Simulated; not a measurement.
# Calculations on CH$_{7}$BFN

Part 1: Relaxation

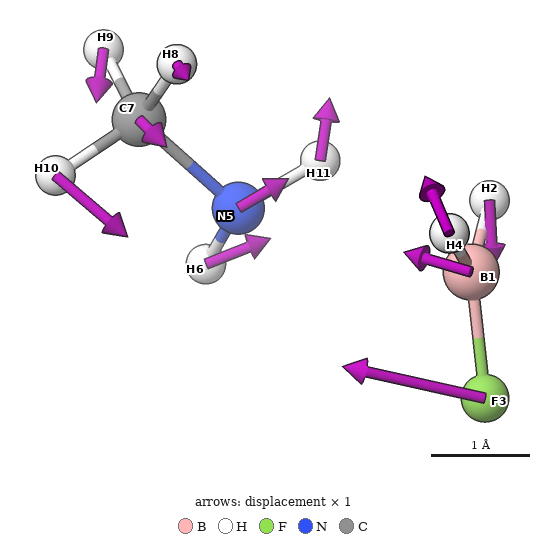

A relaxation of CH₇BFN. The starting structure is drawn; purple arrows show the displacements, at their true length. The two geometries are superimposed by the best rigid fit.

The picture is a ball-and-stick view, seen from a free direction.

The run was meant to prepare an end point of a later path (reaction) calculation, from a guessed geometry; whether the relaxed structure still is that end point isn't judged here.

These are results of an electronic-structure code, RHF/def2-SVP, not measurements.

Input
```yaml
crystal:
  periodic: [false, false, false]
  atoms:
    - { symbol: B, position_ang: [0.145826, -0.600415, -0.061414] }
    - { symbol: H, position_ang: [-0.464104, -0.420352, 0.9502] }
    - { symbol: F, position_ang: [1.39344, -1.009423, 0.026702] }
    - { symbol: H, position_ang: [-0.35494, -0.511146, -1.147026] }
    - { symbol: "N", position_ang: [0.201807, 2.057663, 0.609236] }
    - { symbol: H, position_ang: [0.938984, 2.383512, 1.205563] }
    - { symbol: C, position_ang: [-0.530584, 3.148242, -0.001104] }
    - { symbol: H, position_ang: [-1.288066, 2.749245, -0.678066] }
    - { symbol: H, position_ang: [-1.032824, 3.813538, 0.7116] }
    - { symbol: H, position_ang: [0.151837, 3.753129, -0.60021] }
    - { symbol: H, position_ang: [-0.397777, 1.442806, 1.170918] }
basis:
  gaussian: { orbitals: def2-SVP }
hamiltonian:
  xc: hf
relax:
  f_tol: 0.03
  max_steps: 50
output:
  orbitals: {}
```

Command:
```bash
dft run input.yaml --threads 1 --pin off --max-ram 2048MiB --backend cpu --events-out ev --progress --plain --runs-dir out
```

Q: Atoms of which element are displaced furthest, and by how much?

A: Fluorine: up to 1.54 Å, against 1.01 Å for hydrogen.

Q: What did the optimiser do to the structure, and how much energy did it gain?

A: The atom that moves furthest after the best rigid fit is F3 (1.54 Å). By element the largest moves are F 1.54 Å, H 1.01 Å, B 0.79 Å, N 0.61 Å, C 0.45 Å. Near-neighbour distances that change, for instance: B1–N5 2.742 → 1.671 Å, B1–F3 1.316 → 1.389 Å, B1–H2 1.195 → 1.222 Å, B1–H4 1.199 → 1.222 Å. New bonds form, among them: B1–N5 (2.74 → 1.67 Å). Among the angles between lasting bonds that change: H2–B1–H4 122.8° → 115.2°, F3–B1–H4 118.7° → 114.3°, H2–B1–F3 118.3° → 114.1°. Over 20 accepted moves (21 points after the start) the energy falls by 0.877 eV. The largest force component goes from 1.1 to 0.028 eV/Å. The line search rejected the trial step at point 19 of the run, counted from 0.

Limits of the set-up: Hartree-Fock leaves out electron correlation.

Part 2: Relaxation

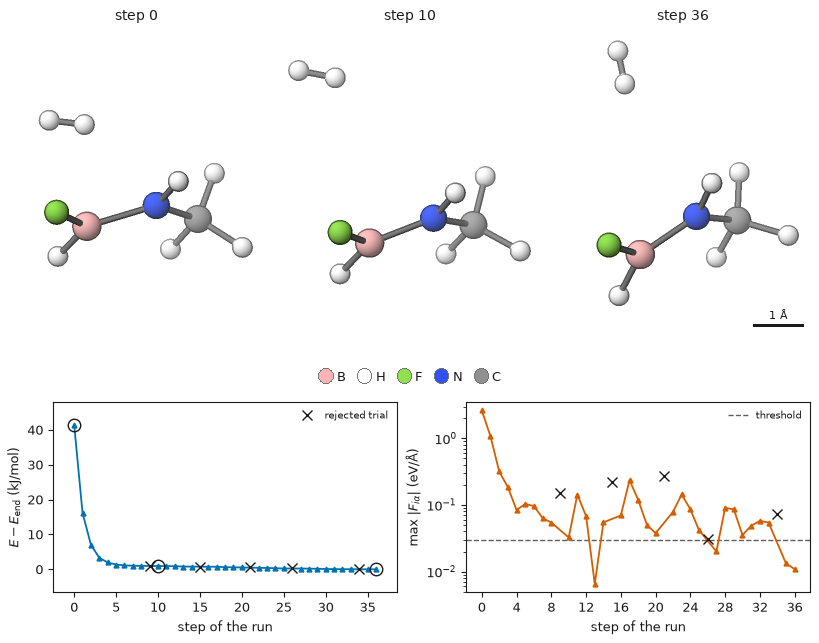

Frames of a relaxation of CH7BFN, marked on the history of the run. Style: ball-and-stick. Shown at a tilt.

The run was meant to prepare an end point of a later path (reaction) calculation, from a guessed geometry; whether the relaxed structure still is that end point isn't judged here.

All numbers below come from an electronic-structure code, RHF/def2-SVP.

Input
```yaml
crystal:
  periodic: [false, false, false]
  atoms:
    - { symbol: B, position_ang: [0.347794, 0.431708, -0.280575] }
    - { symbol: H, position_ang: [-0.681455, -0.12641, 1.817909] }
    - { symbol: F, position_ang: [1.337906, -0.386671, 0.030937] }
    - { symbol: H, position_ang: [-0.580907, 0.028381, -0.905501] }
    - { symbol: "N", position_ang: [0.444409, 1.832128, 0.130605] }
    - { symbol: H, position_ang: [1.26237, 2.114848, 0.632425] }
    - { symbol: C, position_ang: [-0.502024, 2.874623, -0.171659] }
    - { symbol: H, position_ang: [-1.302224, 2.476498, -0.794677] }
    - { symbol: H, position_ang: [-0.953592, 3.303506, 0.728174] }
    - { symbol: H, position_ang: [-0.036919, 3.688516, -0.732234] }
    - { symbol: H, position_ang: [-0.571758, 0.569673, 1.730996] }
basis:
  gaussian: { orbitals: def2-SVP }
hamiltonian:
  xc: hf
relax:
  f_tol: 0.03
  max_steps: 50
output:
  orbitals: {}
```

Launched with:
```bash
dft run input.yaml --threads 1 --pin off --max-ram 2048MiB --backend cpu --events-out ev --progress --plain --runs-dir out
```

What happens along the run?

The largest move after the best rigid fit is that of H2, 1.58 Å. Largest moves by element: H 1.58 Å, F 0.70 Å, B 0.62 Å, N 0.26 Å, C 0.14 Å. Near-neighbour distances that change, for instance: B1–N5 1.463 → 1.390 Å, H2–H11 0.710 → 0.747 Å, B1–H4 1.190 → 1.199 Å, B1–F3 1.322 → 1.330 Å. After 31 accepted moves (36 points after the start) the energy has fallen by 41.4 kJ/mol. The largest force component goes from 2.6 to 0.011 eV/Å. The line search rejected the trial steps at points 9, 15, 21, 26, 34 of the run, counted from 0. The forces were under the threshold at step 13 (counted from 0), but the run went on from there. From step 0 to 10: H2 moves most (1.16 Å), energy −40.5 kJ/mol. From step 10 to 36: H2 moves most (0.88 Å), energy −0.96 kJ/mol.

| step | E − E(0), kJ/mol | largest force component, eV/Å | note |
| --- | --- | --- | --- |
| 0 | 0.00 | 2.6337 |  |
| 1 | -25.27 | 1.0776 |  |
| 2 | -34.41 | 0.3184 |  |
| 3 | -38.15 | 0.1852 |  |
| 4 | -39.46 | 0.0840 |  |
| 5 | -40.08 | 0.1036 |  |
| 6 | -40.32 | 0.0963 |  |
| 7 | -40.40 | 0.0634 |  |
| 8 | -40.45 | 0.0544 |  |
| 9 | -40.39 | 0.1517 | rejected |
| 10 | -40.49 | 0.0325 |  |
| 11 | -40.51 | 0.1434 |  |
| 13 | -40.64 | 0.0065 |  |
| 14 | -40.67 | 0.0549 |  |
| 15 | -40.63 | 0.2178 | rejected |
| 17 | -40.71 | 0.2364 |  |
| 18 | -40.81 | 0.1190 |  |
| 20 | -40.91 | 0.0377 |  |
| 21 | -40.86 | 0.2716 | rejected |
| 22 | -41.02 | 0.0786 |  |
| 24 | -41.13 | 0.0861 |  |
| 25 | -41.20 | 0.0416 |  |
| 26 | -41.20 | 0.0307 | rejected |
| 28 | -41.25 | 0.0903 |  |
| 29 | -41.29 | 0.0863 |  |
| 31 | -41.38 | 0.0486 |  |
| 32 | -41.40 | 0.0577 |  |
| 33 | -41.42 | 0.0544 |  |
| 35 | -41.44 | 0.0133 |  |
| 36 | -41.45 | 0.0109 |  |

Limits of the set-up: the start holds two separate molecules, 2.2 Å apart at their closest, whose relative position is a soft coordinate and is computed without a dispersion correction; Hartree-Fock leaves out electron correlation.

Part 3: Path

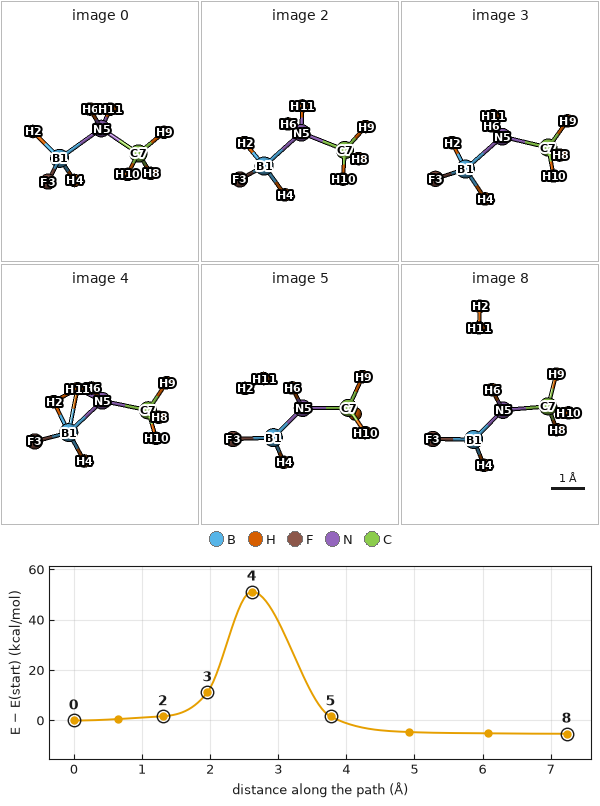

A nudged-elastic-band calculation for CH7BFN. Images are numbered from 0 (start) to 8 (end). A ball-and-stick model, seen at a tilt.

These are results of RHF/def2-SVP, not measurements. Settings: 7 movable images; climbing image; force threshold 0.03 eV/Å; iteration limit 60; starting path through a guess of the saddle point.

**Read off the barrier and say what moves.**

Breaking: B1–H2 (1.22 → 1.43 at the top → 4.41 Å), N5–H11 (1.01 → 1.34 at the top → 3.18 Å). Forming: H2–H11 (2.49 → 1.00 at the top → 0.75 Å). The energy climbs by 51.2 kcal/mol to image 4 and then falls by 56.5 kcal/mol, so the end point sits at −5.3 kcal/mol. The band converged in 33 iterations. The largest component of the band force went from 11 to 0.016 eV/Å. The climbing image converged on the top of the path. Its vibrational analysis gives one imaginary mode (1871i cm⁻¹), as a transition state must have.

Limits of the set-up: Hartree-Fock leaves out electron correlation.

Cost: 5.5 min on 1 thread of Intel(R) Xeon(R) CPU @ 2.60GHz (Ice Lake), with other jobs on the host, peak memory 0.18 GiB.
